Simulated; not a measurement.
# Unfolded bands of a BP sheet with Al

A BP sheet with one atom replaced by Al in a cell of 14 atoms. The left panel holds the bands of the unchanged small cell, the right one the changed cell's states, each weighed by how much of the small cell's wave vector k it holds. For this picture levels are drawn 200 meV wide (full width at half height); dark means much weight. Lines join levels by number, so crossings can look like narrow gaps. Computed with PBEsol (a plane-wave cutoff of 420 eV and 6 × 6 × 1 k-points). Zero is the highest filled state on the path of each.

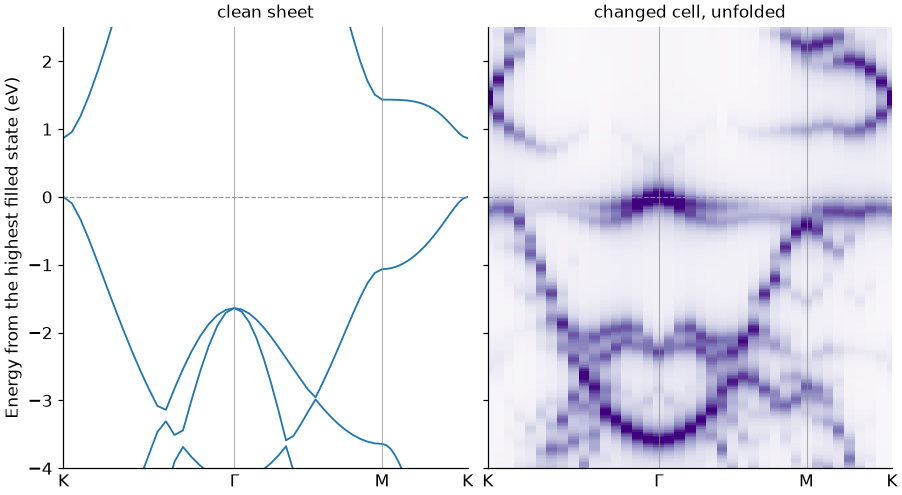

Below the highest filled state on the path, down to −4.0 eV, 11 % of the weight still sits in levels that hold at least 0.8 of a state (levels at one energy counted together); 63 % is spread over levels that hold less than half. So the Al atom mixes the small cell's wave vectors strongly. On this path the gap is 0.51 eV, against 0.87 eV in the unchanged cell. Levels brought in by the Al atom can lie inside the old gap and count here. The unchanged cell's bands are hard to find again: whatever shift they are given as a whole, no more than 28 % of the filled weight down to −6 eV lies within 0.12 eV of one of them. Levels that the Al atom brings along count in that weight. The supercell holds 14 atoms, so neighbouring copies of the change are close and the picture is that of a high concentration. Spin–orbit coupling is left out.

Run times and hardware (cutoff 420 eV), all on 8 threads of Arm Neoverse N1, shared host:

| run | level | formula | atoms | k-mesh | wall time |
| --- | --- | --- | --- | --- | --- |
| SCF, fields at the nuclei, bands and DOS | PBEsol | BP | 2 | 24×24×1 | 5.8 s |
| SCF, states at listed k-points, fields at the nuclei and DOS | PBEsol, spin-polarised | AlB7P6 | 14 | 6×6×1 | 3.7 min |
